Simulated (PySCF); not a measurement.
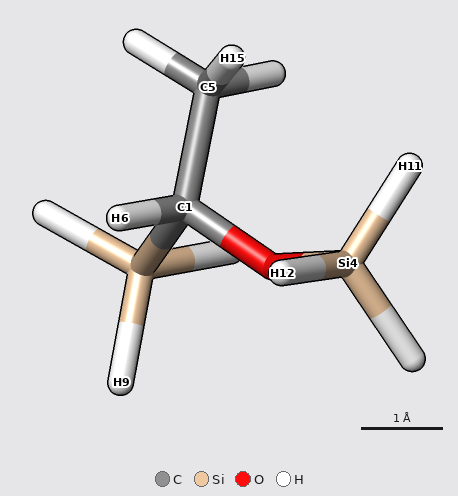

**Figure 1.** The starting structure (stick view, seen at a tilt; atoms are numbered from 1 in the order of the input). Bond lengths as drawn: C–C 1.53 Å, C–H 1.07 to 1.12 Å, C–O 1.37 Å, C–Si 1.93 Å, H–Si 1.44 to 1.48 Å and O–Si 1.67 Å.

# C2H10OSi2: geometry relaxation

- system: C2H10OSi2
- method: PBE0-D3(BJ)/def2-SVP geometry optimisation, gas phase (PySCF 2.14.0)

Input file:
```
{"job": {"xc": "PBE0", "basis": "def2-SVP", "d3": "d3bj", "grid": 2, "kind": "geom", "shake": 0.01}, "charge": 0, "multiplicity": 1}
C     -0.328476     0.424393     0.063811
Si    -2.134019    -0.192908     0.347372
O      0.430369    -0.541947     0.674919
Si     2.083553    -0.641327     0.883987
C      0.018978     0.622267    -1.414918
H     -0.178093     1.407704     0.576100
H     -3.071488     0.771885    -0.212991
H     -2.238879    -1.475886    -0.325641
H     -2.329672    -0.324893     1.808919
H      2.098162    -1.810758     1.766880
H      2.755012    -0.854229    -0.368823
H      2.593413     0.573824     1.515604
H     -0.671410     1.363329    -1.878401
H     -0.082857    -0.316394    -1.923159
H      1.044483     0.969568    -1.498989
```

The first line tells a small driver script what to run in PySCF; the rest is the geometry in Å.

Launch command:
```bash
OMP_NUM_THREADS=1 python <driver script> task.json out
```

The program's output:
```
step   0  E = -735.71783281  max force = 0.026005
step   1  E = -735.72615984  max force = 0.003045
step   2  E = -735.72643339  max force = 0.001781
step   3  E = -735.72654166  max force = 0.001351
step   4  E = -735.72660169  max force = 0.000948
step   5  E = -735.72663976  max force = 0.001004
step   6  E = -735.72667216  max force = 0.000784
step   7  E = -735.72670054  max force = 0.000532
step   8  E = -735.72671869  max force = 0.000401
step   9  E = -735.72672610  max force = 0.000157
optimisation converged
```

Trajectory as extended XYZ (Å, eV, eV/Å), 10 frames, from step=0 to step=9:
```
15
Properties=species:S:1:pos:R:3:forces:R:3 step=0 energy=-20019.90195
C    -0.3285    0.4244    0.0638   -1.0384   1.2096  -0.5513
Si   -2.1340   -0.1929    0.3474    1.1359   0.6226   0.3411
O     0.4304   -0.5420    0.6749    0.8057  -0.8923   0.4174
Si    2.0835   -0.6413    0.8840   -1.3372  -0.2464   0.5588
C     0.0190    0.6223   -1.4149   -0.8316   0.7386   0.8634
H    -0.1781    1.4077    0.5761   -0.1940  -0.1679  -0.0681
H    -3.0715    0.7719   -0.2130   -0.6239   0.4249  -0.2703
H    -2.2389   -1.4759   -0.3256   -0.1833  -0.7228  -0.3312
H    -2.3297   -0.3249    1.8089   -0.1520  -0.0802   0.1949
H     2.0982   -1.8108    1.7669    0.5378  -0.3392   0.2773
H     2.7550   -0.8542   -0.3688    0.6801  -0.2199  -0.9417
H     2.5934    0.5738    1.5156    0.3278   0.5346   0.3102
H    -0.6714    1.3633   -1.8784    0.3899  -0.2453   0.1226
H    -0.0829   -0.3164   -1.9232   -0.0243  -0.8536  -0.6536
H     1.0445    0.9696   -1.4990    0.5077   0.2373  -0.2695
15
Properties=species:S:1:pos:R:3:forces:R:3 step=1 energy=-20020.12854
C    -0.3174    0.4703    0.0459    0.0567  -0.1009  -0.0063
Si   -2.1341   -0.0497    0.3008   -0.0507  -0.1323   0.0783
O     0.4340   -0.5664    0.6616   -0.1016  -0.0736   0.0390
Si    2.0773   -0.6742    0.9016    0.0319   0.0477   0.0849
C     0.0555    0.6548   -1.4134    0.1566  -0.1177  -0.0607
H    -0.1477    1.4223    0.5818    0.0271   0.0923   0.0691
H    -3.0924    0.9461   -0.2761    0.0651   0.0475  -0.0078
H    -2.3456   -1.3615   -0.3830   -0.0057   0.0074  -0.0038
H    -2.4156   -0.2029    1.7611    0.0175   0.0227  -0.0424
H     2.3211   -1.8367    1.8045   -0.0937   0.0623  -0.0290
H     2.8156   -0.9049   -0.3728    0.0485   0.0106  -0.0899
H     2.5978    0.5805    1.5350   -0.0049   0.0010  -0.0205
H    -0.5844    1.4086   -1.8912   -0.0361   0.0753  -0.0458
H    -0.0538   -0.2946   -1.9648   -0.0234   0.0639   0.0228
H     1.1053    0.9836   -1.5256   -0.0874  -0.0063   0.0122
15
Properties=species:S:1:pos:R:3:forces:R:3 step=2 energy=-20020.13598
C    -0.3147    0.4532    0.0469    0.0263   0.0255   0.0080
Si   -2.1336   -0.0570    0.3037   -0.0122  -0.0308   0.0069
O     0.4318   -0.5857    0.6597   -0.0665  -0.0916  -0.0067
Si    2.0760   -0.6650    0.8991    0.0678   0.0232   0.0180
C     0.0578    0.6465   -1.4141    0.0134  -0.0186  -0.0070
H    -0.1379    1.4033    0.5915   -0.0206   0.0165  -0.0118
H    -3.0614    0.9690   -0.2691    0.0160   0.0205  -0.0028
H    -2.3673   -1.3595   -0.3901   -0.0045   0.0074   0.0004
H    -2.4135   -0.2089    1.7616    0.0024   0.0059  -0.0010
H     2.3107   -1.8187    1.8080   -0.0146   0.0007   0.0068
H     2.8244   -0.8883   -0.3767    0.0054   0.0145  -0.0037
H     2.5755    0.5990    1.5294   -0.0013   0.0098  -0.0191
H    -0.5762    1.4136   -1.8855    0.0102   0.0035   0.0102
H    -0.0633   -0.2941   -1.9743   -0.0160   0.0092   0.0004
H     1.1073    0.9682   -1.5245   -0.0060   0.0043   0.0016
15
Properties=species:S:1:pos:R:3:forces:R:3 step=3 energy=-20020.13893
C    -0.3126    0.4320    0.0480    0.0190   0.0441   0.0236
Si   -2.1368   -0.0584    0.3033    0.0137   0.0268  -0.0175
O     0.4304   -0.6134    0.6546   -0.0213  -0.0695  -0.0282
Si    2.0773   -0.6580    0.8972    0.0352   0.0213  -0.0042
C     0.0605    0.6352   -1.4119   -0.0394   0.0154   0.0102
H    -0.1308    1.3793    0.5983   -0.0254  -0.0067  -0.0236
H    -3.0346    0.9980   -0.2629   -0.0076  -0.0021   0.0030
H    -2.3974   -1.3493   -0.4013   -0.0063   0.0012   0.0003
H    -2.4179   -0.2118    1.7601   -0.0054  -0.0039   0.0099
H     2.3235   -1.8027    1.8129    0.0181  -0.0112   0.0090
H     2.8359   -0.8647   -0.3771   -0.0095  -0.0023   0.0253
H     2.5459    0.6214    1.5198   -0.0012   0.0075  -0.0058
H    -0.5645    1.4169   -1.8719    0.0124  -0.0082   0.0112
H    -0.0758   -0.2960   -1.9829   -0.0029  -0.0111  -0.0099
H     1.1123    0.9469   -1.5206    0.0208  -0.0014  -0.0035
15
Properties=species:S:1:pos:R:3:forces:R:3 step=4 energy=-20020.14056
C    -0.3090    0.4115    0.0463    0.0061   0.0295   0.0308
Si   -2.1389   -0.0559    0.3024    0.0183   0.0361  -0.0140
O     0.4310   -0.6427    0.6438    0.0125  -0.0244  -0.0487
Si    2.0789   -0.6527    0.8988   -0.0036   0.0189   0.0006
C     0.0608    0.6253   -1.4130   -0.0395   0.0184   0.0134
H    -0.1222    1.3547    0.6022   -0.0099  -0.0096  -0.0178
H    -3.0146    1.0256   -0.2513   -0.0137  -0.0101   0.0038
H    -2.4278   -1.3342   -0.4136   -0.0047  -0.0024  -0.0007
H    -2.4193   -0.2162    1.7587   -0.0054  -0.0069   0.0076
H     2.3422   -1.7882    1.8213    0.0225  -0.0080   0.0056
H     2.8528   -0.8440   -0.3682   -0.0099  -0.0144   0.0199
H     2.5120    0.6418    1.5162   -0.0042   0.0015   0.0032
H    -0.5546    1.4220   -1.8599    0.0075  -0.0092   0.0073
H    -0.0921   -0.2963   -1.9952    0.0046  -0.0120  -0.0069
H     1.1162    0.9245   -1.5229    0.0193  -0.0075  -0.0041
15
Properties=species:S:1:pos:R:3:forces:R:3 step=5 energy=-20020.14160
C    -0.3045    0.3970    0.0412   -0.0094   0.0096   0.0317
Si   -2.1382   -0.0517    0.3025    0.0083   0.0184  -0.0015
O     0.4335   -0.6663    0.6272    0.0280   0.0095  -0.0516
Si    2.0793   -0.6493    0.9035   -0.0248   0.0088   0.0133
C     0.0588    0.6190   -1.4182   -0.0164   0.0068   0.0032
H    -0.1113    1.3357    0.6018    0.0076  -0.0035  -0.0074
H    -3.0034    1.0462   -0.2351   -0.0089  -0.0079   0.0019
H    -2.4506   -1.3189   -0.4236   -0.0001  -0.0023  -0.0013
H    -2.4140   -0.2226    1.7589   -0.0012  -0.0050   0.0018
H     2.3551   -1.7782    1.8314    0.0122  -0.0009   0.0020
H     2.8727   -0.8294   -0.3519   -0.0040  -0.0146   0.0043
H     2.4786    0.6556    1.5219   -0.0044  -0.0022   0.0052
H    -0.5486    1.4280   -1.8530    0.0008  -0.0033  -0.0003
H    -0.1096   -0.2950   -2.0086    0.0052  -0.0053  -0.0005
H     1.1178    0.9051   -1.5324    0.0070  -0.0084  -0.0008
15
Properties=species:S:1:pos:R:3:forces:R:3 step=6 energy=-20020.14248
C    -0.2990    0.3878    0.0319   -0.0226  -0.0035   0.0251
Si   -2.1344   -0.0472    0.3045   -0.0052  -0.0051   0.0096
O     0.4379   -0.6845    0.6035    0.0309   0.0260  -0.0403
Si    2.0782   -0.6477    0.9119   -0.0304  -0.0043   0.0220
C     0.0539    0.6161   -1.4286    0.0098  -0.0083  -0.0084
H    -0.0966    1.3219    0.5965    0.0194   0.0031   0.0004
H    -2.9977    1.0614   -0.2136   -0.0009  -0.0018  -0.0003
H    -2.4658   -1.3046   -0.4305    0.0044  -0.0007  -0.0012
H    -2.3998   -0.2316    1.7617    0.0032  -0.0009  -0.0032
H     2.3578   -1.7734    1.8434   -0.0022   0.0050  -0.0008
H     2.8972   -0.8177   -0.3275    0.0025  -0.0063  -0.0092
H     2.4444    0.6629    1.5389   -0.0013  -0.0031   0.0029
H    -0.5467    1.4354   -1.8526   -0.0042   0.0026  -0.0051
H    -0.1300   -0.2920   -2.0240    0.0021   0.0022   0.0048
H     1.1161    0.8884   -1.5500   -0.0054  -0.0049   0.0035
15
Properties=species:S:1:pos:R:3:forces:R:3 step=7 energy=-20020.14325
C    -0.2930    0.3844    0.0189   -0.0273  -0.0069   0.0117
Si   -2.1275   -0.0435    0.3090   -0.0132  -0.0201   0.0135
O     0.4441   -0.6960    0.5743    0.0241   0.0223  -0.0180
Si    2.0756   -0.6477    0.9235   -0.0222  -0.0142   0.0216
C     0.0464    0.6160   -1.4441    0.0248  -0.0175  -0.0149
H    -0.0789    1.3143    0.5857    0.0207   0.0059   0.0038
H    -2.9959    1.0706   -0.1884    0.0051   0.0034  -0.0016
H    -2.4724   -1.2935   -0.4327    0.0063   0.0008  -0.0005
H    -2.3764   -0.2413    1.7675    0.0051   0.0030  -0.0050
H     2.3479   -1.7757    1.8550   -0.0125   0.0068  -0.0022
H     2.9253   -0.8056   -0.2964    0.0062   0.0049  -0.0139
H     2.4113    0.6626    1.5676    0.0029  -0.0016  -0.0009
H    -0.5495    1.4432   -1.8591   -0.0059   0.0056  -0.0060
H    -0.1524   -0.2882   -2.0407   -0.0018   0.0069   0.0065
H     1.1108    0.8757   -1.5746   -0.0122   0.0006   0.0059
15
Properties=species:S:1:pos:R:3:forces:R:3 step=8 energy=-20020.14375
C    -0.2885    0.3861    0.0063   -0.0192  -0.0026  -0.0016
Si   -2.1202   -0.0417    0.3147   -0.0105  -0.0176   0.0089
O     0.4505   -0.6989    0.5493    0.0117   0.0059   0.0013
Si    2.0728   -0.6488    0.9347   -0.0083  -0.0136   0.0126
C     0.0385    0.6174   -1.4597    0.0206  -0.0149  -0.0112
H    -0.0636    1.3138    0.5726    0.0118   0.0040   0.0030
H    -2.9964    1.0727   -0.1680    0.0056   0.0043  -0.0016
H    -2.4705   -1.2891   -0.4290    0.0042   0.0011   0.0005
H    -2.3516   -0.2469    1.7749    0.0033   0.0043  -0.0031
H     2.3303   -1.7852    1.8602   -0.0121   0.0041  -0.0023
H     2.9488   -0.7917   -0.2688    0.0052   0.0105  -0.0088
H     2.3885    0.6555    1.6005    0.0048   0.0005  -0.0028
H    -0.5561    1.4482   -1.8696   -0.0041   0.0040  -0.0031
H    -0.1705   -0.2858   -2.0542   -0.0034   0.0059   0.0039
H     1.1035    0.8697   -1.5983   -0.0097   0.0040   0.0042
15
Properties=species:S:1:pos:R:3:forces:R:3 step=9 energy=-20020.14395
C    -0.2864    0.3883   -0.0012   -0.0054   0.0010  -0.0070
Si   -2.1157   -0.0413    0.3189   -0.0026  -0.0055   0.0021
O     0.4544   -0.6977    0.5368    0.0016  -0.0051   0.0071
Si    2.0714   -0.6494    0.9413    0.0001  -0.0055   0.0029
C     0.0335    0.6174   -1.4693    0.0070  -0.0056  -0.0028
H    -0.0556    1.3159    0.5632    0.0019   0.0007   0.0007
H    -2.9963    1.0717   -0.1591    0.0023   0.0018  -0.0009
H    -2.4669   -1.2897   -0.4224    0.0009   0.0003   0.0012
H    -2.3365   -0.2459    1.7806    0.0004   0.0029  -0.0002
H     2.3179   -1.7957    1.8570   -0.0048   0.0003  -0.0015
H     2.9614   -0.7762   -0.2542    0.0020   0.0081  -0.0016
H     2.3785    0.6475    1.6254    0.0031   0.0010  -0.0016
H    -0.5623    1.4484   -1.8777   -0.0014   0.0007  -0.0001
H    -0.1799   -0.2863   -2.0612   -0.0020   0.0018   0.0007
H     1.0979    0.8683   -1.6126   -0.0031   0.0030   0.0010
```

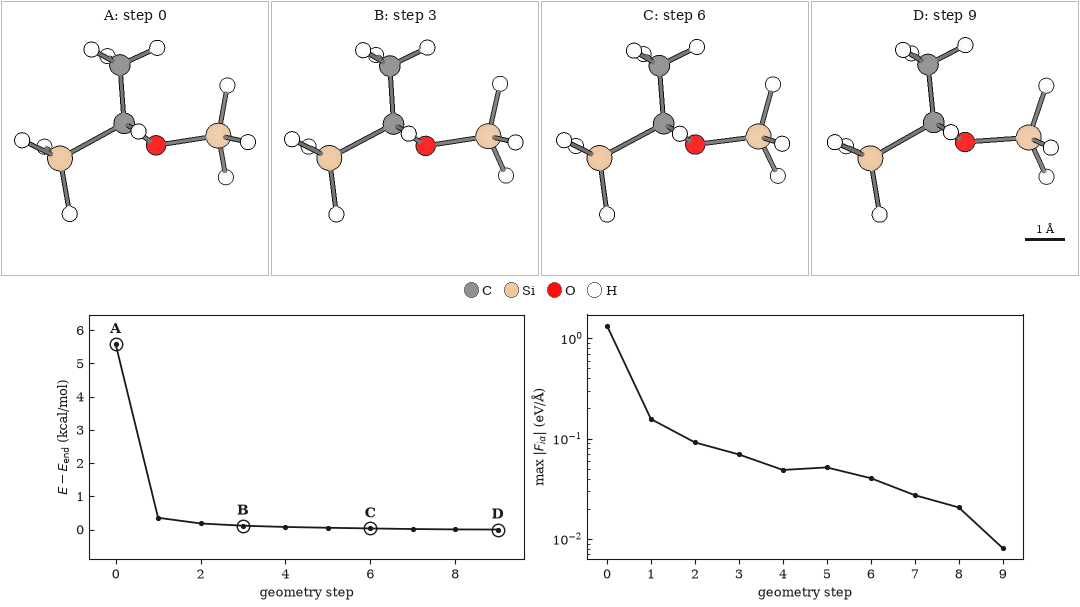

**Figure 2.** Frames of the relaxation (ball-and-stick view, seen at a tilt) above the curves, on which the letters mark them (steps are counted from 0).

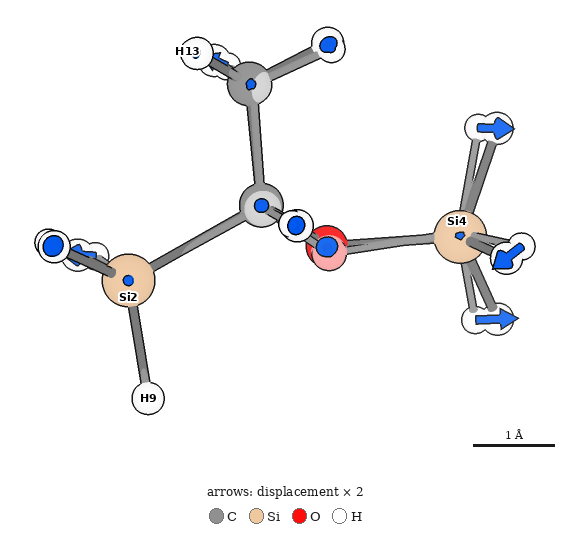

**Figure 3.** Start (faint) and end (solid) with the displacements as blue arrows, magnified 2 times (ball-and-stick view, seen at a tilt). The two geometries are laid on each other by the best rigid fit. The energy falls by 5.58 kcal/mol in 9 geometry steps. The largest force component goes from 1.3 to 0.0081 eV/Å. The largest moves after the best rigid fit, 0.28 Å, are those of H10 and H12. Largest moves by element: H 0.28 Å, O 0.23 Å, C 0.10 Å, Si 0.05 Å. Among the contacts that change: Si4–H11 1.437 → 1.496 Å, C1–O3 1.372 → 1.420 Å, Si2–H8 1.453 → 1.494 Å, Si2–H7 1.457 → 1.498 Å. Among the angles that change: O3–Si4–H10 97.6° → 106.7°, C1–O3–Si4 130.2° → 125.1°, H10–Si4–H11 113.7° → 109.1°. (Atoms are counted from 1 in the order of the input.)

Key numbers:

| quantity | value |
| --- | --- |
| outcome | converged |
| total energy | −735.726726 hartree |
| dipole moment | 1.28 D |
| point group | C1 |
| hardware | 1 CPU thread, shared host |
| wall time | 80 s |
| peak memory | 0.72 GiB |

Hardware: one thread of Intel Xeon Platinum 8488C. The machine was shared with other jobs.
